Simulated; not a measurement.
The calculation's input:

```
crystal:
  periodic: [false, false, false]
  atoms:
    - { symbol: C, position_ang: [-0.0887, 0.91, -0.1498] }
    - { symbol: Al, position_ang: [0.2016, -0.9719, 0.2186] }
    - { symbol: F, position_ang: [1.5311, -1.4431, 1.2877] }
    - { symbol: Cl, position_ang: [-1.0092, -2.509, -0.6902] }
    - { symbol: H, position_ang: [-1.0061, 1.0397, -0.8602] }
    - { symbol: H, position_ang: [-0.3518, 1.5029, 0.7866] }
    - { symbol: H, position_ang: [0.7843, 1.4034, -0.6384] }
magnetization:
  spin_polarized: true
basis:
  gaussian: { orbitals: cc-pVDZ }
hamiltonian:
  xc: pbe0
  dispersion: d4
relax:
  f_tol: 0.02
  max_steps: 50
output:
  orbitals: {}
```

Run with:

```sh
dft run input.yaml --threads 2 --pin off --max-ram 3072MiB --backend cpu --events-out ev --progress --plain --runs-dir out
```

The fields are those of the run's last geometry, not of the input's.

Level of theory: UKS PBE0-D4/cc-pVDZ.

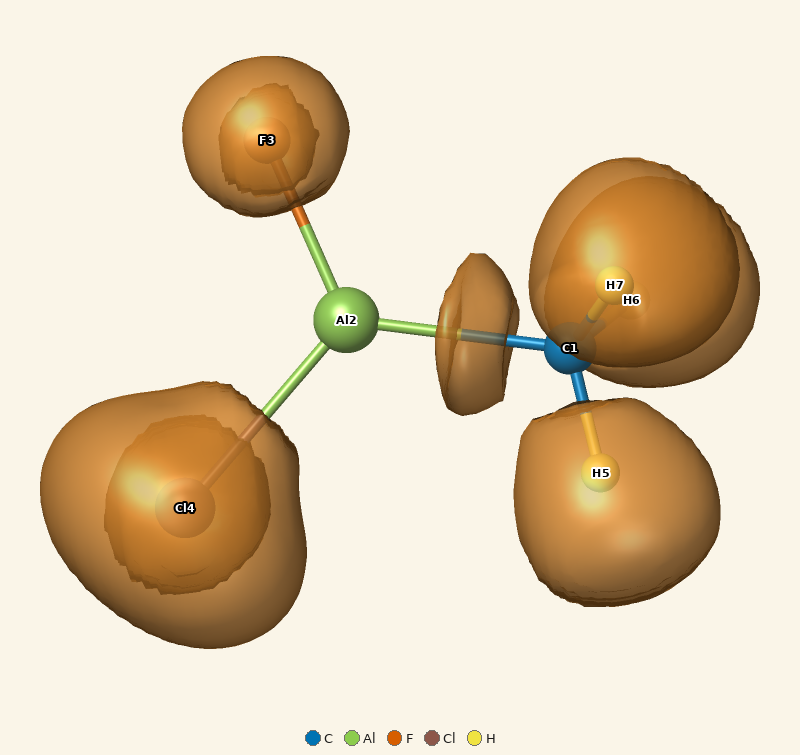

CH$_{3}$AlClF. Isosurface of the electron localisation function at 0.8 (orange), seen across its widest extent. Only the valence region is drawn (cores and ρ < 0.01 e/Å³ removed).

**Identify the bonds, lone pairs and shells in this picture.**

At this value the surface marks out one region between bonded Al–C atoms (shared pairs), three regions around hydrogen nuclei, one region on Cl in which the atom's valence shell and bonds are merged and one region wrapped around F (its valence shell).

Values along some short contacts:
Al–F (1.69 Å): the ELF peaks at about 0.85 in the valence shell of F, 0.5 Å from its nucleus, and is about 0.25 at the midpoint. C–Al (1.94 Å): the ELF peaks at about 0.95 between the atoms; a polar covalent bond.

Cost: the PBE0-D4/cc-pVDZ relaxation behind this (7 atoms in its input) took 17 s of wall time on 2 threads of Intel Xeon Platinum 8375C (Ice Lake), with a peak memory of 0.23 GiB. The host was shared, and the program was a development build.
